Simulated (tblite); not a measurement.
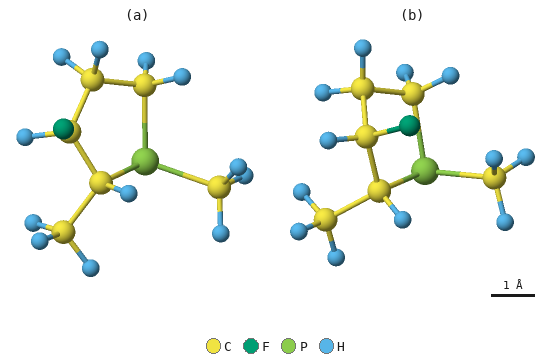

The structure of C6H12FP before (left) and after (right) a relaxation, at one scale.

The picture is a ball-and-stick view, seen at a tilt.

Method: GFN2-xTB geometry optimisation, gas phase in tblite 0.8.0. 

Describe what moved and what it gained.

The atom that moves furthest after the best rigid fit is the F atom (1.70 Å). Largest moves by element: F 1.70 Å, H 1.49 Å, C 0.64 Å, P 0.30 Å. Among the contacts that change: C–C 1.443 → 1.522 Å, C–C 1.458 → 1.527 Å, C–P 1.844 → 1.890 Å, C–H 1.127 → 1.091 Å. Among the angles between lasting bonds that change: C–P–C 111.1° → 98.1°, C–P–C 107.5° → 98.7°, C–C–C 115.4° → 107.1°. Among other motions, torsion angles change about C–C by about 55°, C–C by about 50°, C–P by about 40°. After 177 geometry steps the energy has fallen by 91.5 kJ/mol.

The GFN2-xTB geometry optimisation behind this (20 atoms in its input) took 1 s of wall time on one thread of Arm Neoverse V2, with a peak memory of 0.18 GiB. The host was shared, so the time is rough.
